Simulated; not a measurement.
# Na2AlAuC6N6: one candidate of a structure search, part 2 of 3

The task: take a trial cell of Na2AlAuC6N6 to zero force and stress.

DFT PBE, scalar-relativistic, plane waves, PAW. Earlier steps stand in the parts before.

### Step 4. Coarse relaxation

input.yaml

```yaml
crystal:
  lattice:
    - [0.0, 5.0495, 5.0495]
    - [5.0495, 0.0, 5.0495]
    - [5.0495, 5.0495, 0.0]
  atoms:
    - { symbol: Na, position: [0.25, 0.25, 0.25] }
    - { symbol: Na, position: [0.75, 0.75, 0.75] }
    - { symbol: Al, position: [0.5, 0.5, 0.5] }
    - { symbol: C, position: [0.81017923, 0.18982077, 0.18982077] }
    - { symbol: C, position: [0.18982077, 0.81017923, 0.18982077] }
    - { symbol: C, position: [0.18982077, 0.18982077, 0.81017923] }
    - { symbol: C, position: [0.18982077, 0.81017923, 0.81017923] }
    - { symbol: C, position: [0.81017923, 0.18982077, 0.81017923] }
    - { symbol: C, position: [0.81017923, 0.81017923, 0.18982077] }
    - { symbol: Au, position: [0.0, 0.0, 0.0], spin: 1.0 }
    - { symbol: "N", position: [0.69432617, 0.30567383, 0.30567383] }
    - { symbol: "N", position: [0.30567383, 0.69432617, 0.30567383] }
    - { symbol: "N", position: [0.30567383, 0.30567383, 0.69432617] }
    - { symbol: "N", position: [0.30567383, 0.69432617, 0.69432617] }
    - { symbol: "N", position: [0.69432617, 0.30567383, 0.69432617] }
    - { symbol: "N", position: [0.69432617, 0.69432617, 0.30567383] }
basis:
  ecutwfc: 420
kpoints:
  mp_grid: { grid: [4, 4, 4] }
hamiltonian:
  xc: pbe
scf:
  occupations: { method: gaussian, width: 0.1 }
  lower_state_search: "off"
output:
  forces: true
  stress: true
  eigenvalues: true
  populations: true
magnetization:
  spin_polarized: true
relax:
  adjacent_minimum: "off"
  f_tol: 0.04
  max_steps: 70
  cell: { stress_tol: 0.4 }
```

Launch:

```
$ dft run input.yaml --threads 1 --pin off --max-ram 2560MiB --backend cpu --events-out ev --progress --plain --runs-dir out
```

Standard output:

```text
Warning: RAYON_NUM_THREADS=1 ignored (pool sized by the plan → 1); use --threads N
Engine: dft, x86_64-unknown-linux-gnu
Pseudopotentials: kind: paw
Pseudopotential: Na, paw, valence charge 9, recommended cutoff 420 eV (normal), Na.paw
Pseudopotential: Al, paw, valence charge 3, recommended cutoff 420 eV (normal), Al.paw
Pseudopotential: C, paw, valence charge 4, recommended cutoff 420 eV (normal), C.paw
Pseudopotential: Au, paw, valence charge 19, recommended cutoff 420 eV (normal), Au.paw
Pseudopotential: N, paw, valence charge 5, recommended cutoff 420 eV (normal), N.paw
Functional definition: PBE
  parameter kappa = 0.804
  parameter beta = 0.06672455060314922
  exchange = pbe_x(kappa = kappa, mu = beta*pi^2/3)
  correlation = pbe_c(beta = beta)
Crystal: 16 atoms, lattice volume = 257.499 Å³
Basis set: ecut = 420 eV, 5029 PW (Γ), exchange–correlation on 96×96×96 points (8 copies of the dense FFT grid, shifted against one another)
Bands: 64, of which v1, the nominal top of the filled ones, is band 47 counted from 1 (46 counted from 0)
Symmetry: 48 space group operations
Space group: Fm-3m (ITA 225), of the structure as read, at distance tolerance 6.4e-5 Å
Magnetic group: BNS 225.116 (UNI 1618), of the structure as read, at distance tolerance 6.4e-5 Å
k-points: 8 of 64
Non-local potential: Na, projectors of the file, l = 0: 3, l = 1: 2, l = 2: 1
Non-local potential: Al, projectors of the file, l = 0: 2, l = 1: 2, l = 2: 1
Non-local potential: C, projectors of the file, l = 0: 2, l = 1: 2, l = 2: 1
Non-local potential: Au, projectors of the file, l = 0: 3, l = 1: 2, l = 2: 2, l = 3: 1
Non-local potential: N, projectors of the file, l = 0: 2, l = 1: 2, l = 2: 1
PAW form: soft (Blöchl's): semilocal exchange-correlation on the pseudo side does not see the compensation charge
PAW one-centre angular grid: Na, 110 points (default); XC on 64 Gauss nodes
PAW one-centre angular grid: Al, 110 points (default); XC on 64 Gauss nodes
PAW one-centre angular grid: C, 110 points (default); XC on 64 Gauss nodes
PAW one-centre angular grid: Au, 590 points (default); XC on 64 Gauss nodes
PAW one-centre angular grid: N, 110 points (default); XC on 64 Gauss nodes
Initial density: superposition of atomic densities (chi_scale 0.1, normalization cell, long waves kept (reshape's long-wave potential 0.10 eV rms))
Starting moments: Σ|m| = 1 μB on 1 of 16 sites
Initial wavefunctions: pseudopotential atomic-orbital guess
Functional: x = pbe(κ = 0.804, μ = 0.2195149727645171), c = pbe(β = 0.06672455060314922)
SCF iter   1: F=—  HF=-20470.110265 eV  |F-HF|=—  |Δ(HF+E_count)|=         —  Δρ=7.80e-2 (↑7.80e-2 ↓6.08e-2)  dr2=6.27e1  dr2_m=4.57e-1  M=0.168 μB ∫|m|=0.205 μB  β_m=0.30  ethr=3.10e-3  ⟨swp⟩=7.0  Hψ=4236  notcnv=0
preconditioner: auto → Kerker (q_TF=auto, 2.306 Å⁻¹)  [metal: Δε(μ)=0.027 eV  Ē_g=9.972 eV  σ=0.100 eV  W_gap=0.15  n_scr=58 (ndim 8)  ℏωp=17.6 eV  f_vac=0.039  D(μ)=13.74/eV (n_scr^D=136)]
spin=Collinear: Kerker preconditioning applied to the charge; magnetization (m = ρ↑ − ρ↓) channel mixes plain (no charge-response kernel on spin).
SCF iter   2: F=—  HF=-20459.789817 eV  |F-HF|=—  |Δ(HF+E_count)|=    1.03e1  Δρ=3.93e-2 (↑3.93e-2 ↓3.32e-2)  dr2=1.30e1  dr2_m=1.89e-1  M=0.405 μB ∫|m|=0.405 μB  β_m=0.30  ethr=3.10e-3  ⟨swp⟩=3.0  Hψ=2236  notcnv=0  defer=115
SCF iter   3: F=—  HF=-20457.565718 eV  |F-HF|=—  |Δ(HF+E_count)|=    2.22e0  Δρ=3.03e-2 (↑2.79e-2 ↓3.03e-2)  dr2=9.99e0  dr2_m=6.71e-2  M=0.642 μB ∫|m|=0.656 μB  β_m=0.30  ethr=3.10e-3  ⟨swp⟩=3.0  Hψ=2540  notcnv=0  defer=100
SCF iter   4: F=—  HF=-20457.191991 eV  |F-HF|=—  |Δ(HF+E_count)|=   3.74e-1  Δρ=2.52e-2 (↑2.52e-2 ↓1.69e-2)  dr2=7.56e0  dr2_m=9.63e-2  M=0.254 μB ∫|m|=0.262 μB  β_m=0.30  ethr=3.10e-3  ⟨swp⟩=3.0  Hψ=1966  notcnv=0  defer=102
SCF iter   5: F=—  HF=-20456.566247 eV  |F-HF|=—  |Δ(HF+E_count)|=   6.26e-1  Δρ=2.09e-2 (↑2.09e-2 ↓1.35e-2)  dr2=5.66e0  dr2_m=5.23e-2  M=0.220 μB ∫|m|=0.236 μB  β_m=0.30  ethr=3.10e-3  ⟨swp⟩=2.8  Hψ=1978  notcnv=0  defer=102
SCF iter   6: F=—  HF=-20456.105050 eV  |F-HF|=—  |Δ(HF+E_count)|=   4.61e-1  Δρ=3.88e-3 (↑3.56e-3 ↓3.88e-3)  dr2=6.89e-2  dr2_m=1.88e-2  M=0.809 μB ∫|m|=0.810 μB  β_m=1.00  ethr=3.10e-3  ⟨swp⟩=2.0  Hψ=1090  notcnv=0  defer=103
SCF iter   7: F=—  HF=-20456.178330 eV  |F-HF|=—  |Δ(HF+E_count)|=   7.33e-2  Δρ=1.16e-2 (↑1.16e-2 ↓2.51e-3)  dr2=6.81e-1  dr2_m=8.51e-2  M=1.665 μB ∫|m|=1.669 μB  β_m=1.00  ethr=7.33e-5  ⟨swp⟩=2.0  Hψ=1829  notcnv=0  defer=103
SCF iter   8: F=—  HF=-20456.233723 eV  |F-HF|=—  |Δ(HF+E_count)|=   5.54e-2  Δρ=9.73e-3 (↑9.73e-3 ↓2.57e-3)  dr2=3.82e-1  dr2_m=7.80e-2  M=2.594 μB ∫|m|=2.605 μB  β_m=1.00  ethr=7.33e-5  ⟨swp⟩=2.2  Hψ=1442  notcnv=0  defer=100
SCF iter   9: F=—  HF=-20456.261313 eV  |F-HF|=—  |Δ(HF+E_count)|=   2.76e-2  Δρ=4.84e-3 (↑4.84e-3 ↓2.27e-3)  dr2=2.13e-1  dr2_m=1.31e-2  M=3.068 μB ∫|m|=3.093 μB  β_m=1.00  ethr=7.33e-5  ⟨swp⟩=2.2  Hψ=1510  notcnv=0  defer=100
SCF iter  10: F=—  HF=-20456.260089 eV  |F-HF|=—  |Δ(HF+E_count)|=   1.22e-3  Δρ=1.55e-3 (↑8.34e-4 ↓1.55e-3)  dr2=2.60e-2  dr2_m=1.73e-3  M=3.149 μB ∫|m|=3.185 μB  β_m=0.30  ethr=7.33e-5  ⟨swp⟩=2.0  Hψ=1405  notcnv=0  defer=101
Mixer restart at iter 10: flushing history
spin-set hold released at iteration 10 (site moments contracting): the magnetisation degrees of freedom join the quasi-Newton model from the next iteration; the mixer history was flushed
SCF iter  11: F=—  HF=-20456.268175 eV  |F-HF|=—  |Δ(HF+E_count)|=   8.09e-3  Δρ=1.10e-3 (↑9.31e-4 ↓1.10e-3)  dr2=1.26e-2  dr2_m=1.58e-3  M=3.149 μB ∫|m|=3.186 μB  β_m=0.59  ethr=2.77e-5  ⟨swp⟩=1.0  Hψ=934  notcnv=0  defer=101
SCF iter  12: F=—  HF=-20456.277653 eV  |F-HF|=—  |Δ(HF+E_count)|=   9.48e-3  Δρ=7.53e-4 (↑7.53e-4 ↓5.15e-4)  dr2=1.08e-2  dr2_m=1.53e-4  M=3.201 μB ∫|m|=3.241 μB  β_m=0.55  ethr=1.34e-5  ⟨swp⟩=2.2  Hψ=1518  notcnv=0  defer=101
SCF iter  13: F=—  HF=-20456.277514 eV  |F-HF|=—  |Δ(HF+E_count)|=   1.39e-4  Δρ=2.30e-4 (↑2.01e-4 ↓2.30e-4)  dr2=1.56e-3  dr2_m=1.29e-5  M=3.203 μB ∫|m|=3.243 μB  β_m=0.78  ethr=1.15e-5  ⟨swp⟩=1.7  Hψ=963  notcnv=0  defer=104
SCF iter  14: F=—  HF=-20456.277845 eV  |F-HF|=—  |Δ(HF+E_count)|=   3.31e-4  Δρ=1.60e-4 (↑9.23e-5 ↓1.60e-4)  dr2=1.72e-4  dr2_m=7.50e-6  M=3.219 μB ∫|m|=3.259 μB  β_m=0.72  ethr=1.66e-6  ⟨swp⟩=2.0  Hψ=1305  notcnv=0  defer=104
SCF iter  15: F=—  HF=-20456.277861 eV  |F-HF|=—  |Δ(HF+E_count)|=   1.55e-5  Δρ=7.83e-5 (↑7.83e-5 ↓4.49e-5)  dr2=2.16e-5  dr2_m=5.20e-6  M=3.223 μB ∫|m|=3.263 μB  β_m=0.83  ethr=1.83e-7  ⟨swp⟩=2.0  Hψ=1488  notcnv=0  defer=104
SCF iter  16: F=—  HF=-20456.277591 eV  |F-HF|=—  |Δ(HF+E_count)|=   2.70e-4  Δρ=3.09e-5 (↑2.43e-5 ↓3.09e-5)  dr2=4.16e-6  dr2_m=1.16e-6  M=3.224 μB ∫|m|=3.263 μB  β_m=0.90  ethr=2.29e-8  ⟨swp⟩=2.0  Hψ=1493  notcnv=0  defer=107
SCF iter  17: F=—  HF=-20456.277595 eV  |F-HF|=—  |Δ(HF+E_count)|=   4.23e-6  Δρ=1.42e-5 (↑1.42e-5 ↓7.74e-6)  dr2=7.72e-7  dr2_m=1.73e-7  M=3.224 μB ∫|m|=3.263 μB  β_m=0.95  ethr=4.43e-9  ⟨swp⟩=2.0  Hψ=1624  notcnv=0  defer=107
SCF iter  18: F=—  HF=-20456.277596 eV  |F-HF|=—  |Δ(HF+E_count)|=   6.93e-7  Δρ=6.06e-6 (↑6.06e-6 ↓3.19e-6)  dr2=1.08e-7  dr2_m=3.83e-8  M=3.225 μB ∫|m|=3.264 μB  β_m=0.98  ethr=8.22e-10  ⟨swp⟩=2.0  Hψ=1623  notcnv=0  defer=107
iter 19 did not close the SCF: its close was put off for a magnetic moment that had not settled (scf_convergence_deferred on its scf_iter line)
SCF iter  19: F=-20456.277596 eV  HF=-20456.277596 eV  |F-HF|=2.59e-8  |Δ(HF+E_count)|=   2.32e-7  Δρ=1.82e-6 (↑1.82e-6 ↓1.62e-6)  dr2=1.24e-8  dr2_m=5.75e-9  M=3.226 μB ∫|m|=3.265 μB  β_m=0.99  ethr=1.06e-10  ⟨swp⟩=12.0  Hψ=4817  notcnv=0
SCF iter  20: F=-20456.277596 eV  HF=-20456.277596 eV  |F-HF|=4.58e-10  |Δ(HF+E_count)|=   6.54e-8  Δρ=1.02e-6 (↑1.02e-6 ↓4.78e-7)  dr2=5.76e-9  dr2_m=6.20e-10  M=3.227 μB ∫|m|=3.265 μB  ethr=1.32e-11  ⟨swp⟩=2.6  Hψ=3021  notcnv=0
SCF 1 converged in 20 iterations: F = -20456.277596 eV  dr2 = 5.76e-9
relax step   1: F+E_penalty+E_count = -20456.27759597 eV  Δ(F+E_penalty+E_count) = +0.000e0 eV  max|allowed force component| = 4.603e0 eV/Å  Δτ_max = 0.0000 Å  P = +16.954 GPa  Ω = 257.499 Å³  (20 SCF iters, dr2 threshold 1.00e-7 eV, accepted)
[... from here on, the SCF cycles and remarks between the steps are left out ...]
relax step   2: F+E_penalty+E_count = -20461.70994183 eV  Δ(F+E_penalty+E_count) = -5.432e0 eV  max|allowed force component| = 3.467e0 eV/Å  Δτ_max = 0.1264 Å  P = +6.972 GPa  Ω = 289.250 Å³  energy of the carried Pulay correction = -6.517e-2 eV  (13 SCF iters, dr2 threshold 1.60e-6 eV, accepted)
relax step   3: F+E_penalty+E_count = -20463.72704518 eV  Δ(F+E_penalty+E_count) = -2.017e0 eV  max|allowed force component| = 4.678e-1 eV/Å  Δτ_max = 0.1222 Å  P = +1.855 GPa  Ω = 324.803 Å³  energy of the carried Pulay correction = -1.298e-1 eV  (11 SCF iters, dr2 threshold 1.60e-6 eV, accepted)
relax step   4: F+E_penalty+E_count = -20463.81789447 eV  Δ(F+E_penalty+E_count) = -9.085e-2 eV  max|allowed force component| = 1.292e-1 eV/Å  Δτ_max = 0.0268 Å  P = +0.366 GPa  Ω = 334.230 Å³  energy of the carried Pulay correction = -1.456e-1 eV  (7 SCF iters, dr2 threshold 1.60e-6 eV, accepted)
relax step   5: F+E_penalty+E_count = -20463.82040199 eV  Δ(F+E_penalty+E_count) = -2.508e-3 eV  max|allowed force component| = 1.394e-2 eV/Å  Δτ_max = 0.0089 Å  P = -0.007 GPa  Ω = 336.959 Å³  energy of the carried Pulay correction = -1.501e-1 eV  (7 SCF iters, dr2 threshold 1.04e-6 eV, accepted)
relax step   6: F+E_penalty+E_count = -20464.35373004 eV  Δ(F+E_penalty+E_count) = -5.333e-1 eV  max|allowed force component| = 4.413e-2 eV/Å  Δτ_max = 0.0000 Å  P = +1.795 GPa  Ω = 336.959 Å³  stress off target by 1.79e0 GPa  SCF on the basis re-selected at this cell (its energy is not comparable with the rows above)  (9 SCF iters)
relax step   7: F+E_penalty+E_count = -20464.41870061 eV  Δ(F+E_penalty+E_count) = -6.497e-2 eV  max|allowed force component| = 2.614e-2 eV/Å  Δτ_max = 0.0199 Å  P = +0.433 GPa  Ω = 349.899 Å³  energy of the carried Pulay correction = -2.419e-2 eV  (7 SCF iters, dr2 threshold 1.60e-6 eV, accepted)
relax step   8: F+E_penalty+E_count = -20464.40771266 eV  Δ(F+E_penalty+E_count) = +1.099e-2 eV  max|allowed force component| = 6.075e-2 eV/Å  Δτ_max = 0.0082 Å  P = -0.235 GPa  Ω = 356.594 Å³  energy of the carried Pulay correction = -3.957e-2 eV  (9 SCF iters, dr2 threshold 4.68e-7 eV, accepted)
relax step   9: F+E_penalty+E_count = -20464.41435110 eV  Δ(F+E_penalty+E_count) = -6.638e-3 eV  max|allowed force component| = 3.204e-3 eV/Å  Δτ_max = 0.0032 Å  P = -0.004 GPa  Ω = 354.439 Å³  energy of the carried Pulay correction = -3.439e-2 eV  (7 SCF iters, dr2 threshold 2.31e-7 eV, accepted)
relax step  10: F+E_penalty+E_count = -20464.44883518 eV  Δ(F+E_penalty+E_count) = -3.448e-2 eV  max|allowed force component| = 1.106e-3 eV/Å  Δτ_max = 0.0000 Å  P = +0.007 GPa  Ω = 354.439 Å³  stress off target by 7.03e-3 GPa  SCF on the basis re-selected at this cell (its energy is not comparable with the rows above)  (7 SCF iters)
basis re-selected at this cell: Δ(F+E_penalty+E_count) = -3.448e-2 eV, ΔP = +0.011 GPa vs the last step (what re-selecting the basis moved, of the pressure what is left beyond the Pulay correction that the steps carried, after the strain that the cell walked since its last selection, with what the two solves' SCF thresholds leave and, on support functions, any second-order correction that the steps lacked; it is no measure of the basis error at this ecutwfc). This SCF's stress stands 7.03e-3 GPa from its target on what of the cell is left free (relax.cell.stress_tol is 4.00e-1 GPa) and its largest allowed force component is 1.11e-3 eV/Å (relax.f_tol is 4.00e-2 eV/Å): within both
SCF converged after 7 iterations
Magnetization: 0.0000 μB (47.0000 up, 47.0000 down)
Absolute magnetization: 0.0000 μB (∫|ρ↑−ρ↓|, with the PAW one-centre terms)
Spin contamination: 0.0000 ħ² per cell (⟨S²⟩ above its minimum at these occupations)
Per-site moments (μB) at R_I (Å): [(9.592831028338936e-11, 1.6440881821474287), (9.592861760599112e-11, 1.644088182147429), (4.806053884550957e-10, 0.8113325116102496), (3.3428202615244246e-9, 0.4841366402924078), (3.3428203290048615e-9, 0.4841366402924078), (3.3428202665501626e-9, 0.4841366402924078), (3.342820277248802e-9, 0.4841366402924082), (3.3428202897903983e-9, 0.4841366402924082), (3.3428202849035046e-9, 0.4841366402924082), (1.727105824065133e-9, 1.021540436051098), (-4.4421099031565895e-9, 0.4841366402924078), (-4.442109842481578e-9, 0.4841366402924078), (-4.442109889474878e-9, 0.4841366402924078), (-4.442109895364011e-9, 0.4841366402924082), (-4.442109870137783e-9, 0.4841366402924082), (-4.442109880994132e-9, 0.4841366402924082)]
Free energy (F): -20464.448835 eV
Harris-Foulkes:  -20464.448835 eV  (|F-HF|=1.79e-8)
Internal energy: -20464.448827 eV  (E = F + TS)
E sigma→0 (E₀):  -20464.448831 eV
Entropy (-TS):   -0.000008 eV (-0.000 meV/atom)
Fermi energy:    2.889827 eV
--- Per-component energies (eV) ---
  E_band       = -1364.155960
  E_kinetic    = 2151.257242
  E_local      = -10426.445611  (includes V_loc(G=0)·N_el)
  E_nonlocal   = 770.517263
  E_hartree    = 3966.275657
  E_xc         = -974.027125
  E_vxc        = -1190.517414  (∫ρ·V_xc dr)
  E_paw        = -12060.915023  (= ΣΔE_a)
  E_vpaw       = -601.526934  (= ΣTr[D̂ρ^β])
  E_aug_tail   = 0.001999  (compensation charges beyond the density's cutoff)
  E_ewald      = -3891.113229
  E_smearing   = -0.000008  (= −TS)
  E_closure    = -0.000000  (closes the sum)
  Σ components = -20464.448835   (vs F -20464.448835, Δ=0.00e0)
--- Forces (eV/Å), atoms counted from 1 ---
  atom   1  Na     0.00000000     0.00000000     0.00000000
  atom   2  Na    -0.00000000    -0.00000000    -0.00000000
  atom   3  Al    -0.00000000     0.00000000     0.00000000
  atom   4  C     -0.00055439     0.00000000     0.00000000
  atom   5  C      0.00000000    -0.00055439     0.00000000
  atom   6  C     -0.00000000    -0.00000000    -0.00055439
  atom   7  C      0.00055439     0.00000000    -0.00000000
  atom   8  C      0.00000000     0.00055439    -0.00000000
  atom   9  C      0.00000000     0.00000000     0.00055439
  atom  10  Au    -0.00000000    -0.00000000     0.00000000
  atom  11  N      0.00110622     0.00000000     0.00000000
  atom  12  N      0.00000000     0.00110622     0.00000000
  atom  13  N      0.00000000     0.00000000     0.00110622
  atom  14  N     -0.00110622    -0.00000000    -0.00000000
  atom  15  N     -0.00000000    -0.00110622    -0.00000000
  atom  16  N     -0.00000000    -0.00000000    -0.00110622
  max |Σ_I F_I| component: 6.51e-19 eV/Å
--- Stress (GPa, compression-positive) ---
        0.007028      -0.000000      -0.000000
       -0.000000       0.007028      -0.000000
       -0.000000       0.000000       0.007028
  P = ⅓ Tr σ = 0.0070 GPa (0.070 kbar)
--- Band table (eV; the first three rows and the last of 16) ---
  k-point 0 ↑: bands = ["-101.2122", "-52.7248", "-52.7248", "-52.7248", "-52.6530", "-52.6530", "-24.5490", "-24.5490", "-24.5490", "-24.5490", "-24.5490", "-24.5490", "-16.5025", "-16.1867", "-16.1867", "-16.1867", "-16.0634", "-16.0634", "-8.3869", "-6.0977", "-6.0977", "-6.0977", "-4.7693", "-4.7693", "-3.9444", "-3.1819", "-3.1819", "-3.1819", "-2.2881", "-2.2881", "-2.2881", "-2.2317", "-2.2317", "-2.1818", "-2.1818", "-2.1818", "-1.7472", "-1.7472", "-1.7472", "-1.7105", "-1.7105", "-1.7105", "-0.0333", "-0.0333", "-0.0333", "2.5922", "2.5922", "3.1245", "4.0851", "4.6827", "4.6827", "4.6827", "5.4440", "5.4440", "5.4440", "6.3739", "6.3739", "6.3739", "6.7934", "7.3185", "7.3185", "7.3185", "7.4716", "7.4716"]
[... 3 lines left out ...]
--- Relaxed structure (8 steps of the walk, 8 accepted, 2 SCFs on fresh bases) ---
  F+E_penalty+E_count = -20464.44883518 eV   max|allowed force component| = 1.106e-3 eV/Å   (the final SCF, on the basis selected at the relaxed cell)
  cell:  # Å, volume = 354.4391 Å³
    - [1.4107811379597156e-33, 5.616992940493954, 5.616992940493954]
    - [5.616992940493954, 4.8692648925841e-33, 5.616992940493954]
    - [5.616992940493954, 5.616992940493954, 2.9298389189149658e-34]
  atoms:
    - { symbol: Na, position: [0.25, 0.25, 0.25] }
    - { symbol: Na, position: [0.75, 0.75, 0.75] }
    - { symbol: Al, position: [0.5, 0.5, 0.5] }
    - { symbol: C, position: [0.7795562777637746, 0.22044372223622544, 0.22044372223622544] }
    - { symbol: C, position: [0.22044372223622544, 0.7795562777637746, 0.22044372223622544] }
    - { symbol: C, position: [0.22044372223622546, 0.22044372223622546, 0.7795562777637746] }
    - { symbol: C, position: [0.22044372223622555, 0.7795562777637745, 0.7795562777637746] }
    - { symbol: C, position: [0.7795562777637745, 0.22044372223622555, 0.7795562777637746] }
    - { symbol: C, position: [0.7795562777637745, 0.7795562777637745, 0.22044372223622555] }
    - { symbol: Au, position: [-3.0999443242419585e-19, 2.5094787386720747e-19, -2.0800492218938702e-19] }
    - { symbol: N, position: [0.6750818200814548, 0.32491817991854527, 0.3249181799185452] }
    - { symbol: N, position: [0.32491817991854527, 0.6750818200814548, 0.3249181799185452] }
    - { symbol: N, position: [0.32491817991854527, 0.32491817991854527, 0.6750818200814548] }
    - { symbol: N, position: [0.32491817991854544, 0.6750818200814546, 0.6750818200814546] }
    - { symbol: N, position: [0.6750818200814546, 0.32491817991854544, 0.6750818200814546] }
    - { symbol: N, position: [0.6750818200814546, 0.6750818200814546, 0.32491817991854544] }
--- Löwdin populations: 16 sites ---
  site symbol       q [e]    m [muB]
     0     Na      8.0874    -0.0000
     1     Na      8.0874    -0.0000
     2     Al      2.1695    -0.0000
     3      C      4.1704     0.0000
     4      C      4.1704     0.0000
     5      C      4.1704     0.0000
     6      C      4.1704     0.0000
     7      C      4.1704     0.0000
     8      C      4.1704     0.0000
     9     Au     18.2608    -0.0000
    10      N      5.2781    -0.0000
    11      N      5.2781    -0.0000
    12      N      5.2781    -0.0000
    13      N      5.2781    -0.0000
    14      N      5.2781    -0.0000
    15      N      5.2781    -0.0000
  spilling = 0.007491 (of n_electrons = 94.000000)
```

Run time: 2.5 min. Hardware: 1 thread of Intel Xeon 6975P-C (Granite Rapids), shared host; peak memory 0.89 GiB.

Relaxation path:

```
step  E - E(step 1) (eV/cell)  largest force component (eV/Å)  pressure (GPa)  volume (Å³)
   1                   0.0000                          4.6029           16.95       257.50
   2                  -5.4323                          3.4666            6.97       289.25
   3                  -7.4494                          0.4678            1.86       324.80
   4                  -7.5403                          0.1292            0.37       334.23
   5                  -7.5428                          0.0139           -0.01       336.96
   6                  -8.0761                          0.0441            1.79       336.96
   7                  -8.1411                          0.0261            0.43       349.90
   8                  -8.1301                          0.0607           -0.23       356.59
   9                  -8.1368                          0.0032            0.00       354.44
  10                  -8.1712                          0.0011            0.01       354.44
```

Step 1 is the start. Steps 6, 10 each repeat the geometry before them on a plane-wave basis chosen anew, so the energy can jump there without any move. The walk judges its steps with a correction for the finite basis (Pulay term) that this column leaves out, so accepted steps can climb here and lower ones be refused.

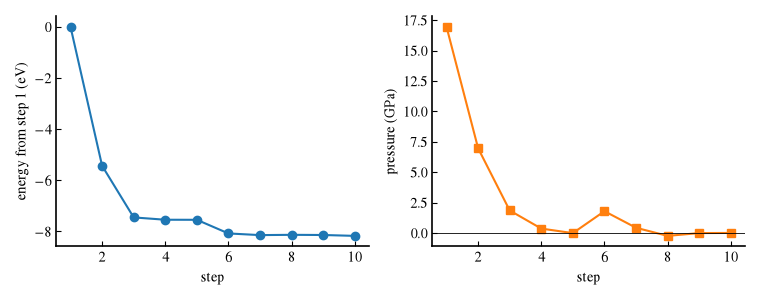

Energy and pressure along the relaxation.

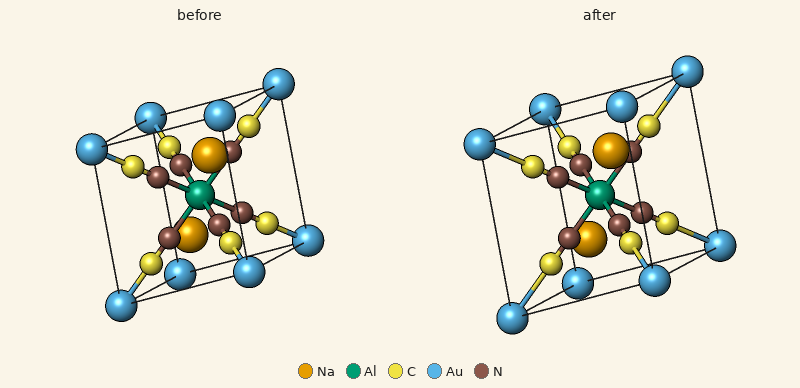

The structure before (left) and after (right) the relaxation, drawn at the same scale.

|  | before | after | change |
| --- | --- | --- | --- |
| a (Å) | 7.141 | 7.944 | +11.2 % |
| b (Å) | 7.141 | 7.944 | +11.2 % |
| c (Å) | 7.141 | 7.944 | +11.2 % |
| volume (Å³/atom) | 16.09 | 22.15 | +37.6 % |
| shortest distance (Å) | 1.170 | 1.174 | +0.3 % |
| space group (0.01 Å) | Fm-3m | Fm-3m | same |

The run keeps the 48 symmetry operations of the start, so it could not have lowered the symmetry.

Per atom:

```csv
atom,Löwdin electrons
Na1,8.09
Na2,8.09
Al3,2.17
C4,4.17
C5,4.17
C6,4.17
C7,4.17
C8,4.17
C9,4.17
Au10,18.26
N11,5.28
N12,5.28
N13,5.28
N14,5.28
N15,5.28
N16,5.28
```

The Löwdin counts miss 0.70 of the 94 electrons, which the atomic orbitals do not span, so they are no charges.

(Continued in part 3 of 3.)
